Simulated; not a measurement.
A series of calculations on SiH3Cl and related structures

Part 1: Relaxation

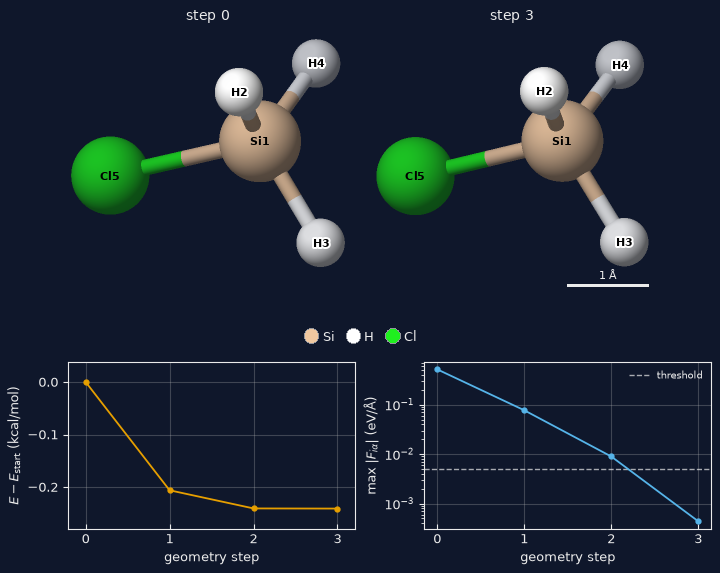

First and last geometry of a relaxation of SiH₃Cl, with the history of the run. Style: ball-and-stick. Shown at a tilt.

It is one of the separated products of a reaction.

Theory: RKS PBE0-D4/def2-TZVP.

The input:
```yaml
crystal:
  periodic: [false, false, false]
  atoms:
    - {symbol: Si, position_ang: [-1.252413, 0.538292, 1.413523]}
    - {symbol: H, position_ang: [-2.460518, 1.021888, 2.125409]}
    - {symbol: H, position_ang: [-1.653973, -0.341559, 0.296298]}
    - {symbol: H, position_ang: [-0.336530, -0.123601, 2.363635]}
    - {symbol: Cl, position_ang: [-0.334629, 2.227845, 0.647760]}
basis:
  gaussian: {orbitals: def2-TZVP}
hamiltonian: {xc: pbe0, dispersion: d4}
relax: {f_tol: 0.005, max_steps: 200}
```

**Did the run converge, and what did it change?**

It converged. The atom that moves furthest after the best rigid fit is Si1 (0.028 Å). Largest moves by element: Si 0.028 Å, H 0.026 Å, Cl 0.023 Å. Near-neighbour distances that change, for instance: Si1–Cl5 2.070 → 2.054 Å. Among the angles between lasting bonds that change: H2–Si1–Cl5 105.8° → 108.5°, H3–Si1–H4 112.8° → 110.4°. The energy falls by 0.24 kcal/mol in 3 geometry steps. Largest force component: 0.52 eV/Å at the start, 0.00044 eV/Å at the end.

```
step  E − E(0), kcal/mol  largest force component, eV/Å
   0                0.00                         0.5181
   1               -0.21                         0.0771
   2               -0.24                         0.0090
   3               -0.24                         0.0004
```

Part 2: Relaxation

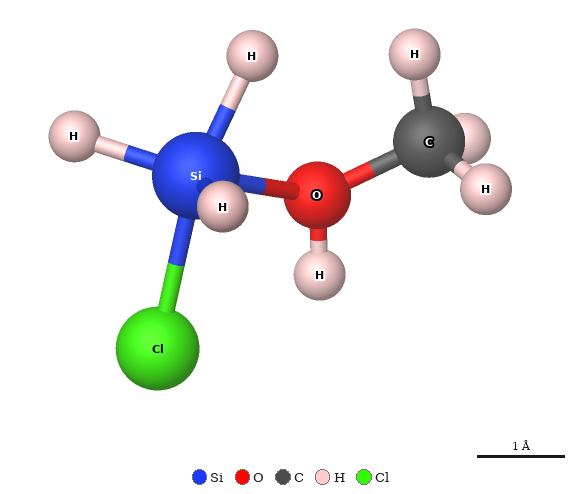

This is the input geometry for a relaxation of CH7ClOSi (started from a transition state, displaced along its imaginary mode). The picture is a ball-and-stick view, seen from a free direction.

All numbers below come from RKS PBE0-D4/def2-TZVP.

Input
```yaml
crystal:
  periodic: [false, false, false]
  atoms:
    - {symbol: Si, position_ang: [-0.958169, 0.437900, 0.951686]}
    - {symbol: O, position_ang: [0.696123, 0.175788, -0.064935]}
    - {symbol: C, position_ang: [0.909505, -0.852021, -1.046539]}
    - {symbol: H, position_ang: [-1.052245, 0.493999, 2.454867]}
    - {symbol: H, position_ang: [-2.230010, 0.659900, 0.191753]}
    - {symbol: H, position_ang: [-0.907364, -1.090079, 0.821096]}
    - {symbol: H, position_ang: [1.020664, 1.032204, -0.331564]}
    - {symbol: Cl, position_ang: [-0.337850, 2.475281, 0.834574]}
    - {symbol: H, position_ang: [1.981238, -1.021822, -1.158751]}
    - {symbol: H, position_ang: [0.418618, -1.746766, -0.652919]}
    - {symbol: H, position_ang: [0.459490, -0.564383, -1.998969]}
basis:
  gaussian: {orbitals: def2-TZVP}
hamiltonian: {xc: pbe0, dispersion: d4}
relax: {f_tol: 0.005, max_steps: 200}
```

Question: Predict the outcome.

Answer: The largest move after the best rigid fit is that of H6, 1.85 Å. By element the largest moves are H 1.85 Å, O 0.92 Å, Si 0.55 Å, C 0.36 Å, Cl 0.31 Å. Among the contacts that change: Si1–O2 1.959 → 3.077 Å, Si1–Cl8 2.133 → 2.070 Å, Si1–H6 1.534 → 1.476 Å, O2–C3 1.437 → 1.411 Å. Bonds break: Si1–O2 (1.96 → 3.08 Å). Among the angles between lasting bonds that change: H6–Si1–Cl8 159.5° → 109.2°, H5–Si1–H6 97.6° → 112.8°, H5–Si1–Cl8 94.4° → 109.1°. Over 35 accepted moves (38 points after the start) the energy falls by 19.0 kcal/mol. The largest force component goes from 1.3 to 0.0018 eV/Å. The line search rejected the trial steps at points 13, 19, 37 of the run, counted from 0. The run took roughly 2.1 core-minutes on a shared host.

Step by step:

```
step  E − E(0), kcal/mol  largest force component, eV/Å      note
   0                0.00                         1.2590          
   1               -1.42                         0.5873          
   2               -2.02                         0.2437          
   3               -2.15                         0.1495          
   4               -2.25                         0.1464          
   5               -2.53                         0.3163          
   6               -2.85                         0.4634          
   7               -3.81                         0.7542          
   8               -5.83                         0.9059          
   9               -9.74                         0.8739          
  10              -13.99                         0.6594          
  11              -16.87                         0.2845          
  13              -17.54                         0.3660  rejected
  14              -18.22                         0.0742          
  16              -18.46                         0.2383          
  17              -18.58                         0.1285          
  19              -18.55                         0.5181  rejected
  20              -18.72                         0.0783          
  22              -18.81                         0.2382          
  23              -18.88                         0.1533          
  25              -18.96                         0.1561          
  26              -18.98                         0.0936          
  28              -19.01                         0.0483          
  29              -19.01                         0.0891          
  31              -19.02                         0.0191          
  32              -19.02                         0.0167          
  34              -19.03                         0.0068          
  35              -19.03                         0.0056          
  37              -19.03                         0.0050  rejected
  38              -19.03                         0.0018
```

Final geometry:

```xyz
11

Si   -1.2951    0.5873    1.3543
O     1.1927   -0.5956   -0.0158
C     0.9239   -0.7622   -1.3908
H    -2.5128    1.1241    2.0095
H    -1.6818   -0.2615    0.2082
H    -0.4628   -0.1277    2.3420
H     1.5633    0.2815    0.1137
Cl   -0.2572    2.2359    0.6554
H     1.8393   -0.7430   -1.9934
H     0.4559   -1.7397   -1.5106
H     0.2345    0.0008   -1.7722
```

The end point in the same view:

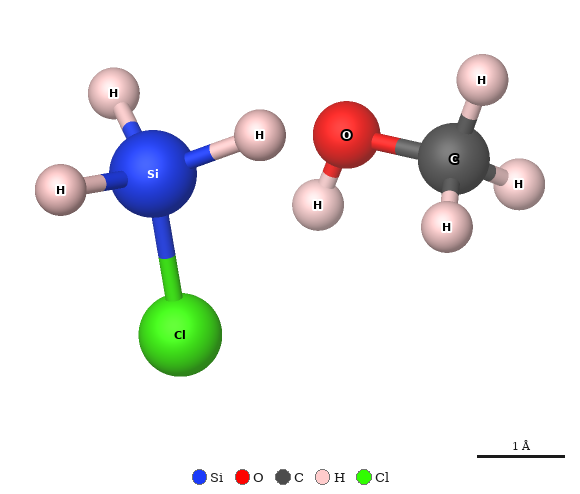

Part 3: Reaction

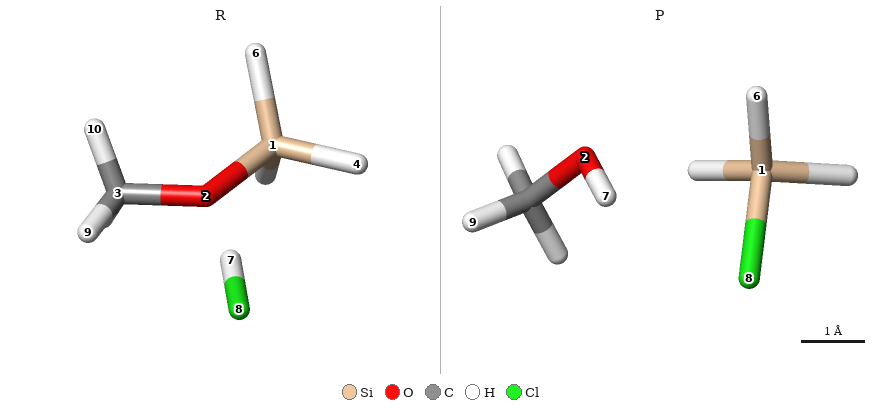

Reactant (R) and product (P) of one elementary step of CH7ClOSi. A stick model, seen at a tilt.

Stationary points at PBE0-D4/def2-TZVP, single-point energies with CCSD(T)/CBS, SPW92 (LDA), PBE-QIDH, RPA@PBE (def2-TZVPP where no basis is named). The energies are electronic, without zero-point or thermal terms, and both ends are the minima reached downhill from the saddle, with any fragments still in contact. CCSD(T)/CBS stands for a frozen-core estimate: MP2 correlation extrapolated from def2-TZVPP and def2-QZVPP, CCSD(T) minus MP2 from the smaller set.

R:
```xyz
11

Si   -1.2713   -0.2525    0.8327
O     0.1195    0.1755    0.0409
C     0.6663   -0.6102   -1.0040
H    -1.5039    0.8100    1.8341
H    -2.3981   -0.3385   -0.1335
H    -1.0964   -1.5776    1.4837
H     1.1017    1.6040    0.3405
Cl    1.9220    2.6146    0.4469
H     1.5714   -0.1161   -1.3589
H     0.9270   -1.6108   -0.6454
H    -0.0382   -0.6983   -1.8368
```

P:
```xyz
11

Si   -1.3201    0.5852    1.3309
O     1.1775   -0.6253    0.0033
C     0.9459   -0.7495   -1.3829
H    -2.5431    1.1359    1.9642
H    -1.6932   -0.2236    0.1518
H    -0.5357   -0.1763    2.3232
H     1.5657    0.2383    0.1669
Cl   -0.2211    2.2241    0.7067
H     1.8792   -0.7382   -1.9577
H     0.4576   -1.7112   -1.5423
H     0.2874    0.0406   -1.7639
```

**What is the transition state like, and how high is the barrier?**

Counted by bonded pieces, R holds CH₆OSi + HCl and P holds CH₄O + SiH₃Cl. From R over the saddle to P, bonds form: Si1–Cl8 (4.31 → 2.44 → 2.07 Å), O2–H7 (1.76 → 1.01 → 0.96 Å). Bonds break: Si1–O2 (1.66 → 1.84 → 3.08 Å), H7–Cl8 (1.31 → 1.92 → 2.73 Å). The saddle has one imaginary mode, 84i cm⁻¹. With CCSD(T)/CBS the barrier is 0.82 eV from R and 0.78 eV from P, and P lies 0.03 eV above R.

```tsv
level	barrier from R (eV)	barrier from P (eV)	P less R (eV)
CCSD(T)/CBS	0.82	0.78	0.03
SPW92 (LDA)	0.46	0.36	0.10
PBE-QIDH	0.78	0.76	0.02
RPA@PBE	0.95	0.87	0.08
```

Against CCSD(T)/CBS, PBE-QIDH comes closest on the barrier from R (−0.04 eV) and SPW92 (LDA) misses most (−0.35 eV).

Saddle geometry:

```xyz
11

Si   -0.9610    0.2705    0.9340
O     0.6351    0.1156    0.0280
C     0.8923   -0.8207   -1.0274
H    -0.9120    0.5377    2.3841
H    -2.1500    0.6617    0.1484
H    -1.0429   -1.2365    0.8896
H     0.8365    1.0868   -0.1442
Cl   -0.1588    2.5482    0.6051
H     1.9704   -0.9227   -1.1367
H     0.4517   -1.7677   -0.7247
H     0.4388   -0.4730   -1.9560
```

The saddle point in the same view, with dashed sticks for the bonds that form or break:

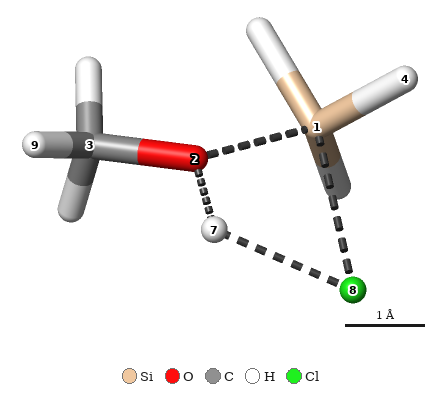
